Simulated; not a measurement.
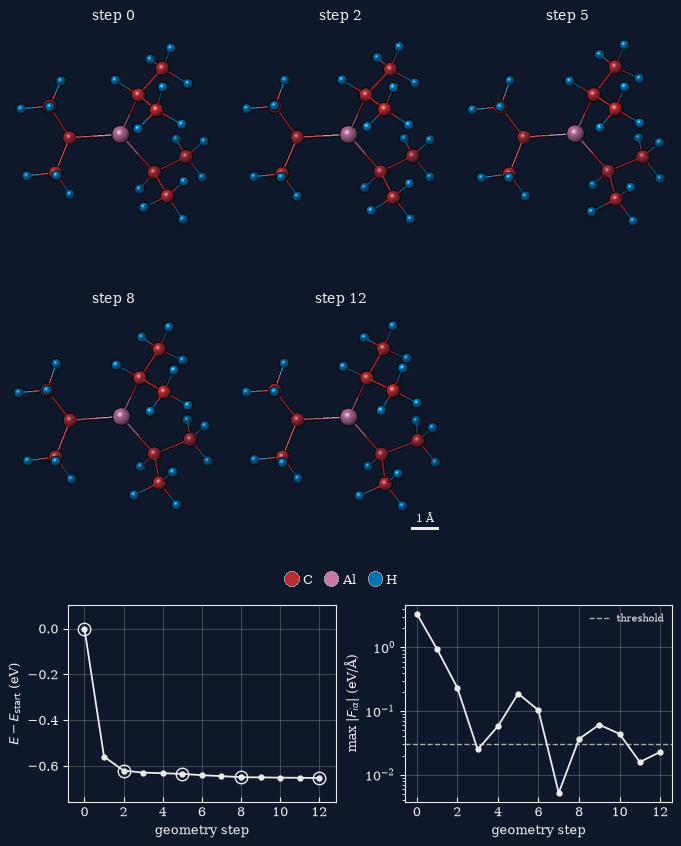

Frames of a relaxation of C9H21Al (coarse preliminary run), marked on the history of the run. A ball-and-stick model, seen at a tilt.

The start comes from a force field.

These are results of RKS PBE-D4/def2-SVP, not measurements. (force threshold 0.03 eV/Å; at most 200 steps)

What happens along the run?

Answer. The energy falls by 0.652 eV in 12 geometry steps. The largest force component goes from 3.4 to 0.023 eV/Å. The forces were under the threshold at step 3 (counted from 0), but the run went on from there. The largest move after the best rigid fit is that of an H atom, 0.63 Å. Largest moves by element: H 0.63 Å, C 0.40 Å, Al 0.06 Å. Among the contacts that change: C–H 1.015 → 1.115 Å, Al–C 2.060 → 1.998 Å, C–H 1.160 → 1.112 Å, C–C 1.495 → 1.542 Å. Bond angles that change, for instance: H–C–H 113.0° → 106.6°, C–C–H 106.7° → 112.0°, C–C–Al 114.9° → 109.6°. The run took about 24 s of wall time on a shared GPU. From step 0 to 2: an H atom moves most (0.14 Å), energy −0.620 eV. From step 2 to 5: H atoms move most (0.29 Å), energy −0.014 eV. From step 5 to 8: H atoms move most (0.18 Å), energy −0.014 eV. From step 8 to 12: an H atom moves most (0.16 Å), energy −0.003 eV.

```json
{"step": "0", "E − E(0), eV": "0.0000", "largest force component, eV/Å": "3.3779"}
{"step": "1", "E − E(0), eV": "-0.5589", "largest force component, eV/Å": "0.9371"}
{"step": "2", "E − E(0), eV": "-0.6200", "largest force component, eV/Å": "0.2321"}
{"step": "3", "E − E(0), eV": "-0.6287", "largest force component, eV/Å": "0.0250"}
{"step": "4", "E − E(0), eV": "-0.6312", "largest force component, eV/Å": "0.0578"}
{"step": "5", "E − E(0), eV": "-0.6344", "largest force component, eV/Å": "0.1884"}
{"step": "6", "E − E(0), eV": "-0.6398", "largest force component, eV/Å": "0.1031"}
{"step": "7", "E − E(0), eV": "-0.6441", "largest force component, eV/Å": "0.0052"}
{"step": "8", "E − E(0), eV": "-0.6486", "largest force component, eV/Å": "0.0365"}
{"step": "9", "E − E(0), eV": "-0.6494", "largest force component, eV/Å": "0.0612"}
{"step": "10", "E − E(0), eV": "-0.6506", "largest force component, eV/Å": "0.0440"}
{"step": "11", "E − E(0), eV": "-0.6514", "largest force component, eV/Å": "0.0159"}
{"step": "12", "E − E(0), eV": "-0.6520", "largest force component, eV/Å": "0.0228"}
```

Hardware: one NVIDIA H100 GPU, with 4 threads of AMD EPYC 7R13. The host and GPU were shared with other jobs. The program was a development build.
